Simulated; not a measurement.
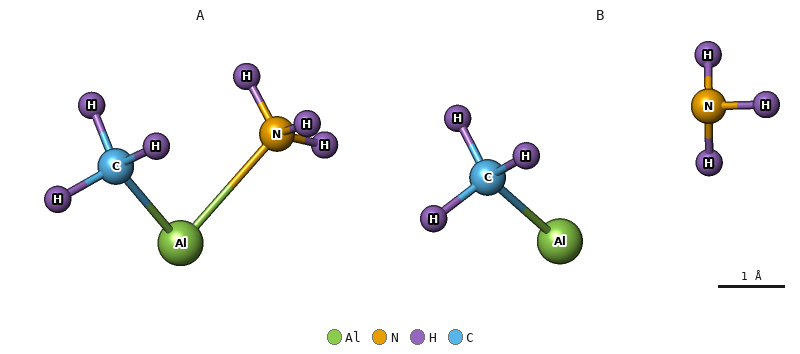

Two geometries of CH₆AlN, drawn at one scale. One is the start of a relaxation, the other its converged end. Style: ball-and-stick. Shown at a tilt.

These are results of RKS PBE0/def2-SVP, not measurements. (no spin polarisation; force threshold 0.03 eV/Å; at most 50 steps)

Question: Which one is relaxed?

Answer: Structure A is the relaxed one. The run was meant to prepare an end point of a later path (reaction) calculation, from a guessed geometry; whether the relaxed structure still is that end point isn't judged here. Over 10 geometry steps the energy falls by 0.482 eV. Largest force component: 0.9 eV/Å at the start, 0.0091 eV/Å at the end. The atom that moves furthest after the best rigid fit is an H atom (1.11 Å). Largest moves by element: H 1.11 Å, N 0.65 Å, C 0.50 Å, Al 0.36 Å. Some distances before and after: Al–N 3.105 → 2.237 Å, Al–C 1.996 → 2.026 Å, H–N 1.038 → 1.020 Å, H–N 1.018 → 1.023 Å. New bonds form, among them: Al–N (3.11 → 2.24 Å). The run took 29 s on 1 thread of Arm Neoverse V1, on a shared host, peak memory 0.16 GiB.

Limits of the set-up: the start holds two separate molecules, 2.8 Å apart at their closest, whose relative position is a soft coordinate and is computed without a dispersion correction.
